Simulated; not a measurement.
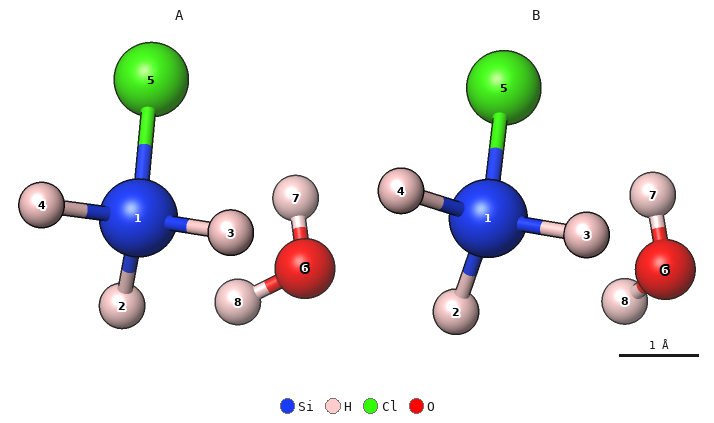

Two geometries of SiH5OCl, drawn at one scale. One is the start of a relaxation, the other its converged end. Style: ball-and-stick. Shown from a free direction.

Method: RKS PBE/def2-SVP. Settings: no spin polarisation; force threshold 0.03 eV/Å; at most 50 steps.

Q: Which geometry has the lower energy?

A: Structure B is the relaxed one. The run was meant to prepare an end point of a later path (reaction) calculation, from a guessed geometry; whether the relaxed structure still is that end point isn't judged here. H8 moves most after the best rigid fit: 0.61 Å. Largest moves by element: H 0.61 Å, Cl 0.15 Å, Si 0.11 Å, O 0.05 Å. Some distances before and after: Si1–H2 1.476 → 1.497 Å, O6–H8 0.990 → 0.976 Å, Si1–Cl5 2.099 → 2.106 Å. The energy falls by 2.37 kcal/mol in 7 accepted moves (8 points after the start). Largest force component: 0.52 eV/Å at the start, 0.0074 eV/Å at the end. The line search rejected the trial step at point 5 of the run, counted from 0. The run took 20 s on 1 thread of Intel(R) Xeon(R) Platinum 8488C (Sapphire Rapids), with other jobs on the host, peak memory 0.16 GiB.
